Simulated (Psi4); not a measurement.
Single-point calculation, with input and output: C2H4FGa

The run: single-point calculation of C2H4FGa, SMILES C=[CH][GaH][F]. Method and program: r2SCAN/def2-SVP, RKS, dispersion D4 (Psi4 1.11).

The geometry comes from this level: PBE0-D4/def2-TZVP.

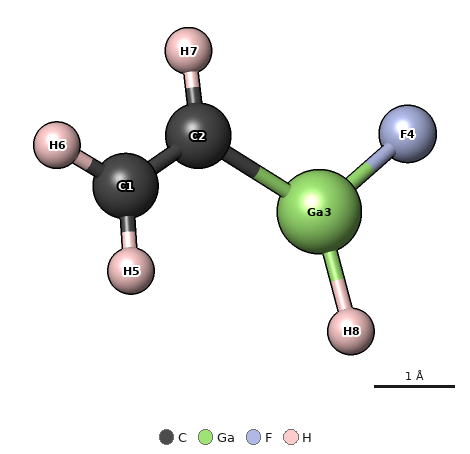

Figure 1. The structure (ball-and-stick view, seen at a tilt; atoms are numbered from 1 in the order of the input). Sticks mark near contacts. Bond lengths as drawn: C–C 1.33 Å, C–Ga 1.94 Å, C–H 1.09 Å, F–Ga 1.76 Å and Ga–H 1.56 Å.

## Input file (c2h4fga.inp)
```
memory 1.6 GB

molecule {
  0 1
  C     -0.837100     1.175400     0.060900
  C      0.342600     0.569500    -0.065000
  Ga     0.481700    -1.360200    -0.007600
  F      2.110500    -2.006100    -0.199600
  H     -1.762100     0.620500     0.200100
  H     -0.941100     2.257800     0.031600
  H      1.232300     1.179600    -0.202300
  H     -0.626900    -2.436700     0.182000
  units angstrom
  symmetry c1
}

set basis def2-SVP

energy_value, wavefunction = energy('r2scan-d4', return_wfn=True)
print_variables()
```

Run as:
```bash
psi4 -n 1 c2h4fga.inp c2h4fga.out
```

## Log
```
Psi4 1.11 release

   => Loading Basis Set <=

    Name: DEF2-SVP
    Role: ORBITAL
    Keyword: BASIS

   => R2SCAN-D4(BJ,EEQ)ATM: Empirical Dispersion <=

        a1 =       0.515592
        a2 =       5.773429
       alp =      16.000000
        s6 =       1.000000
        s8 =       0.601875
        s9 =       1.000000
        ga =       3.000000
        gc =       2.000000
        wf =       6.000000

         ---------------------------------------------------------
                                   SCF
                              RKS Reference
                        1 Threads,   1525 MiB Core
         ---------------------------------------------------------

  ==> Geometry <==

    Molecular point group: c1
    Full point group: C1

    Geometry (in Angstrom), charge = 0, multiplicity = 1:

       Center              X                  Y                   Z               Mass
    ------------   -----------------  -----------------  -----------------  -----------------
         C           -1.399811461545     2.117940768658     0.096707438290    12.000000000000
         C           -0.220111461545     1.512040768658    -0.029192561710    12.000000000000
         GA          -0.081011461545    -0.417659231342     0.028207438290    68.925573500000
         F            1.547788538455    -1.063559231342    -0.163792561710    18.998403162730
         H           -2.324811461545     1.563040768658     0.235907438290     1.007825032230
         H           -1.503811461545     3.200340768658     0.067407438290     1.007825032230
         H            0.669588538455     2.122140768658    -0.166492561710     1.007825032230
         H           -1.189611461545    -1.494159231342     0.217807438290     1.007825032230

  Running in c1 symmetry.

  Rotational constants: A =      0.58548  B =      0.09061  C =      0.07847 [cm^-1]
  Rotational constants: A =  17552.37286  B =   2716.41301  C =   2352.36999 [MHz]
  Nuclear repulsion =  246.754450600941226

  Charge       = 0
  Multiplicity = 1
  Electrons    = 56
  Nalpha       = 28
  Nbeta        = 28

  ==> Algorithm <==

  SCF Algorithm Type is DF.
  DIIS enabled.
  MOM disabled.
  Fractional occupation disabled.
  Guess Type is SAD.
  Energy threshold   = 1.00e-06
  Density threshold  = 1.00e-06
  Integral threshold = 1.00e-12

  ==> Primary Basis <==

  Basis Set: DEF2-SVP
    Blend: DEF2-SVP
    Number of shells: 42
    Number of basis functions: 94
    Number of Cartesian functions: 100
    Spherical Harmonics?: true
    Max angular momentum: 2

  ==> DFT Potential <==

   => LibXC <=

    Version 7.1.2

   => Composite Functional: R2SCAN-D4BJEEQATM <=

    r2SCAN Meta-GGA XC Functional  (0.1021/acs.jpclett.0c02405)

    Deriv               =              1
    GGA                 =           TRUE
    Meta                =           TRUE

    Exchange Hybrid     =          FALSE
    MP2 Hybrid          =          FALSE

   => Exchange Functionals <=

    1.0000   XC_MGGA_X_R2SCAN

   => Correlation Functionals <=

    1.0000   XC_MGGA_C_R2SCAN

   => LibXC Density Thresholds  <==

    XC_MGGA_C_R2SCAN:  1.00E-15
    XC_MGGA_X_R2SCAN:  1.00E-11

   => Molecular Quadrature <=

    Radial Scheme          =       TREUTLER
    Pruning Scheme         =           NONE
    Nuclear Scheme         =       TREUTLER

    Blocking Scheme        =         OCTREE
    BS radius alpha        =              1
    Pruning alpha          =              1
    Radial Points          =             75
    Spherical Points       =            302
    Total Points           =         173638
    Total Blocks           =           1334
    Max Points             =            256
    Max Functions          =             92
    Weights Tolerance      =       1.00E-15

   => Loading Basis Set <=

    Name: (DEF2-SVP AUX)
    Role: JKFIT
    Keyword: DF_BASIS_SCF

  ==> Integral Setup <==

  DFHelper Memory: AOs need 0.040 GiB; user supplied 0.264 GiB.
  SCF_SUBTYPE=INCORE selected. In-core MEM_DF algorithm will be used.
  Using in-core AOs.

  ==> MemDFJK: Density-Fitted J/K Matrices <==

    J tasked:                   Yes
    K tasked:                    No
    wK tasked:                   No
    Memory [MiB]:               270
    Algorithm:                 Core
    Schwarz Cutoff:           1E-12
    Mask sparsity (%):       4.3232
    Fitting Condition:        1E-10

   => Auxiliary Basis Set <=

  Basis Set: (DEF2-SVP AUX)
    Blend: DEF2-UNIVERSAL-JKFIT
    Number of shells: 159
    Number of basis functions: 565
    Number of Cartesian functions: 722
    Spherical Harmonics?: true
    Max angular momentum: 5

  Cached 100.0% of DFT collocation blocks in 0.853 [GiB].

  Minimum eigenvalue in the overlap matrix is 3.0049580015E-03.
  Reciprocal condition number of the overlap matrix is 5.6657588601E-04.
    Using symmetric orthogonalization.

  ==> Pre-Iterations <==

  SCF Guess: Superposition of Atomic Densities via on-the-fly atomic UHF (no occupation information).

   -------------------------
    Irrep   Nso     Nmo
   -------------------------
     A         94      94
   -------------------------
    Total      94      94
   -------------------------

  ==> Iterations <==

                           Total Energy        Delta E     RMS |[F,P]|

   @DF-RKS iter SAD: -2099.27197073009120   -2.09927e+03   0.00000e+00
   @DF-RKS iter   1: -2100.97345403124882   -1.70148e+00   2.74219e-02 DIIS/ADIIS
   @DF-RKS iter   2: -2056.72337202269910    4.42501e+01   9.62588e-02 DIIS/ADIIS
   @DF-RKS iter   3: -2100.85733407943508   -4.41340e+01   3.37831e-02 DIIS/ADIIS
   @DF-RKS iter   4: -2102.78617520716762   -1.92884e+00   4.17470e-03 DIIS/ADIIS
   @DF-RKS iter   5: -2102.77582504276006    1.03502e-02   3.56697e-03 DIIS/ADIIS
   @DF-RKS iter   6: -2102.83729212166600   -6.14671e-02   6.70165e-04 DIIS/ADIIS
   @DF-RKS iter   7: -2102.83928191124733   -1.98979e-03   2.03067e-04 DIIS/ADIIS
   @DF-RKS iter   8: -2102.83945925942362   -1.77348e-04   7.41159e-05 DIIS
   @DF-RKS iter   9: -2102.83947930050681   -2.00411e-05   3.10225e-05 DIIS
   @DF-RKS iter  10: -2102.83948255013183   -3.24963e-06   2.57148e-06 DIIS
   @DF-RKS iter  11: -2102.83948258374357   -3.36117e-08   4.16419e-07 DIIS
  Energy and wave function converged.

  ==> Post-Iterations <==

   Electrons on quadrature grid:
      Ntotal   =   56.0000130821 ; deviation = 1.308e-05

    Orbital Energies [Eh]
    ---------------------

    Doubly Occupied:

       1A   -371.953933     2A    -45.729354     3A    -40.465926
       4A    -40.461415     5A    -40.461062     6A    -24.430488
       7A    -10.075787     8A    -10.059988     9A     -5.453074
      10A     -3.726971    11A     -3.716275    12A     -3.713502
      13A     -1.046616    14A     -0.772359    15A     -0.765831
      16A     -0.763758    17A     -0.763573    18A     -0.756792
      19A     -0.727714    20A     -0.544524    21A     -0.452032
      22A     -0.415820    23A     -0.379768    24A     -0.333277
      25A     -0.325279    26A     -0.318702    27A     -0.277903
      28A     -0.268655

    Virtual:

      29A     -0.082493    30A     -0.002818    31A      0.004385
      32A      0.037934    33A      0.095725    34A      0.117469
      35A      0.129583    36A      0.158149    37A      0.200056
      38A      0.272827    39A      0.274560    40A      0.321928
      41A      0.329176    42A      0.366169    43A      0.398120
      44A      0.404527    45A      0.462551    46A      0.485687
      47A      0.528720    48A      0.546995    49A      0.588131
      50A      0.613876    51A      0.633344    52A      0.665412
      53A      0.694942    54A      0.721477    55A      0.730247
      56A      0.834358    57A      0.967017    58A      1.139533
      59A      1.173044    60A      1.234025    61A      1.285339
      62A      1.294269    63A      1.371400    64A      1.481628
      65A      1.584762    66A      1.599319    67A      1.631919
      68A      1.677021    69A      1.709322    70A      1.759742
      71A      1.819745    72A      1.828007    73A      1.841510
      74A      1.899541    75A      2.010253    76A      2.053877
      77A      2.054315    78A      2.076993    79A      2.085650
      80A      2.174534    81A      2.326942    82A      2.327068
      83A      2.456743    84A      2.471661    85A      2.472732
      86A      2.790596    87A      2.810771    88A      3.010789
      89A      3.126490    90A      3.134205    91A      3.151859
      92A      3.220259    93A      3.248012    94A      3.520895

    Final Occupation by Irrep:
              A
    DOCC [    28 ]
    NA   [    28 ]
    NB   [    28 ]

  @DF-RKS Final Energy: -2102.83948258374357

   => Energetics <=

    Nuclear Repulsion Energy =            246.7544506009412260
    One-Electron Energy =               -3419.6902205974301978
    Two-Electron Energy =                1167.8594402649184758
    DFT Exchange-Correlation Energy =     -97.7619535930900270
    Empirical Dispersion Energy =          -0.0011992590831981
    VV10 Nonlocal Energy =                  0.0000000000000000
    Total Energy =                      -2102.8394825837435747

Computation Completed

Properties will be evaluated at   0.000000,   0.000000,   0.000000 [a0]

Properties computed using the SCF density matrix

 Multipole Moments:

 ------------------------------------------------------------------------------------
     Multipole            Electronic (a.u.)      Nuclear  (a.u.)        Total (a.u.)
 ------------------------------------------------------------------------------------

 L = 1.  Multiply by 2.5417464519 to convert [e a0] to [Debye]
 Dipole X            :          4.1595613           -5.0067195           -0.8471582
 Dipole Y            :         -8.1153411            8.7905959            0.6752548
 Dipole Z            :         -0.2162664            0.3023874            0.0861211
 Magnitude           :                                                    1.0867672

 ------------------------------------------------------------------------------------

	total time  =         29 seconds =       0.48 minutes

  Variable Map:
  ----------------------------------------------------------------------------
  "CURRENT ENERGY"                                    =>   -2102.839482583744
  "CURRENT REFERENCE ENERGY"                          =>   -2102.839482583744
  "DD SOLVATION ENERGY"                               =>       0.000000000000
  "DFT FUNCTIONAL TOTAL ENERGY"                       =>   -2102.838283324661
  "DFT TOTAL ENERGY"                                  =>   -2102.839482583744
  "DFT VV10 ENERGY"                                   =>       0.000000000000
  "DFT XC ENERGY"                                     =>     -97.761953593090
  "DISPERSION CORRECTION ENERGY"                      =>      -0.001199259083
  "GRID ELECTRONS ALPHA"                              =>      28.000006541026
  "GRID ELECTRONS BETA"                               =>      28.000006541026
  "GRID ELECTRONS TOTAL"                              =>      56.000013082052
  "NUCLEAR REPULSION ENERGY"                          =>     246.754450600941
  "ONE-ELECTRON ENERGY"                               =>   -3419.690220597430
  "PCM POLARIZATION ENERGY"                           =>       0.000000000000
  "PE ENERGY"                                         =>       0.000000000000
  "R2SCAN-D4(BJ,EEQ)ATM DISPERSION CORRECTION ENERGY" =>      -0.001199259083
  "SCF ITERATION ENERGY"                              =>   -2102.839482583744
  "SCF ITERATIONS"                                    =>      11.000000000000
  "SCF TOTAL ENERGY"                                  =>   -2102.839482583744
  "TWO-ELECTRON ENERGY"                               =>    1167.859440264918
  "XC GRID RADIAL POINTS"                             =>      75.000000000000
  "XC GRID SPHERICAL POINTS"                          =>     302.000000000000
  "XC GRID TOTAL POINTS"                              =>  173638.000000000000

  Array Variable Map:
  ----------------------------------------------------------------------------
  "CURRENT DIPOLE"                                    =>      -0.847158198617 ... 0.086121082909 1 by 3
  "SCF DIPOLE"                                        =>      -0.847158198617 ... 0.086121082909 1 by 3
  "SCF TOTAL ENERGIES"                                =>   -2099.271970730091 ... -2102.839482583744 1 by 12

    Psi4 run time: 0:00:29.28
```

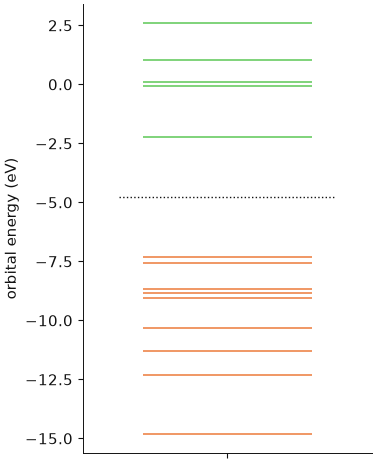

Figure 2. Orbital energies near the frontier; the dotted line parts filled from empty levels, and levels within 0.02 eV of each other stand side by side. Highest filled −7.31 eV, lowest empty −2.24 eV, 5.07 eV apart.

## Summary

| quantity | value |
| --- | --- |
| outcome | converged |
| total energy | −2102.839483 hartree |
| dispersion energy | −0.001199 hartree |
| basis functions | 94 |
| HOMO | −7.31 eV |
| LUMO | −2.24 eV |
| dipole moment | 2.76 D |
| hardware | 1 thread of AMD EPYC (Zen 3), 176 GiB of memory available, shared host |
| wall time | 32 s |
| peak memory | 1.1 GiB |
